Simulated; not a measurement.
Single-point calculation of CH5Ge

- system: CH5Ge, multiplicity 2
- method: B3LYP/def2-SVP, UKS

The geometry was optimised with wB97X-V/def2-SVP.

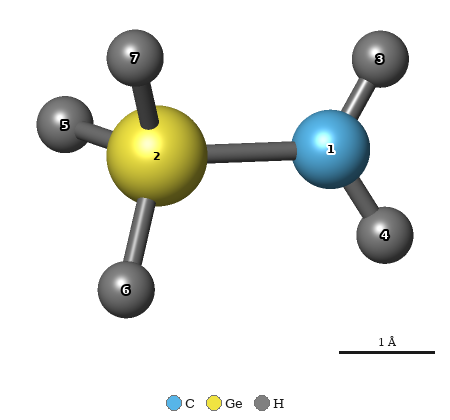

The input geometry (ball-and-stick view, seen at a tilt; atoms are numbered from 1 in the order of the input). Sticks mark near contacts. Bond lengths as drawn: C–Ge 1.92 Å, C–H 1.10 Å and Ge–H 1.54 Å.

**Summary**

| quantity | value |
| --- | --- |
| outcome | converged |
| total energy | −2117.796245 hartree |
| basis functions | 71 |
| ⟨S²⟩ | 0.754 |
| SCF solution under orbital rotations | stable |
| hardware | 8 threads of Arm Neoverse V1, 24 GiB of memory available, shared host |
| wall time | 0.58 s (CPU time 3.3 s) |
| peak memory | 0.17 GiB |

**The input**
```yaml
crystal:
  periodic: [false, false, false]
  atoms:
    - {symbol: C, position_ang: [0.351416, -0.202262, -1.256265]}
    - {symbol: Ge, position_ang: [-0.358202, 1.463393, -1.907178]}
    - {symbol: H, position_ang: [1.418902, -0.337424, -1.046495]}
    - {symbol: H, position_ang: [-0.277936, -1.086641, -1.104377]}
    - {symbol: H, position_ang: [-0.051769, 1.639723, -3.407769]}
    - {symbol: H, position_ang: [-1.882458, 1.491993, -1.712056]}
    - {symbol: H, position_ang: [0.279037, 2.642448, -1.151399]}
basis:
  gaussian:
    orbitals: def2-SVP
magnetization:
  spin_polarized: true
  initial_magnetization: 1
hamiltonian:
  xc: {name: B3LYP}
```

Launch command:
```bash
dft run job.yaml --threads 8 --pin off --max-ram 17400MiB --events-out events.jsonl --progress --plain --runs-dir runs
```

**Output**
```
Functional definition: B3LYP
  name "B3LYP"
  parameter a0 = 0.2
  parameter ax = 0.72
  parameter ac = 0.81
  exchange = (1 - a0 - ax)*slater_x + ax*b88_x + a0*exact_x
  correlation = (1 - ac)*vwn_rpa_c + ac*lyp_c
722 factors; integrals over basis functions are off by at most 1.4e-3 eV
mean field evaluation 1: about -57624.9955 eV, gradient 2.6e1 eV
mean field evaluation 2: about -57623.2449 eV, gradient 3.1e1 eV
mean field evaluation 4: about -57628.1335 eV, gradient 4.6e-1 eV
mean field evaluation 8: about -57628.1714 eV, gradient 6.5e-2 eV
mean field evaluation 16: about -57628.1714 eV, gradient 4.2e-5 eV
mean field -57628.17138328 eV, -2117.7962365581 hartree, gradient 4.2e-5 eV, S^2 0.754144; 0 other end points of the search recorded, 0 dependent functions left out
reference -57628.17161413 eV, -2117.7962450417 hartree; 22, 21 occupied and 49, 50 virtual orbitals, 722 factors
Total energy: -57628.17161413 eV, -2117.7962450417 hartree
```
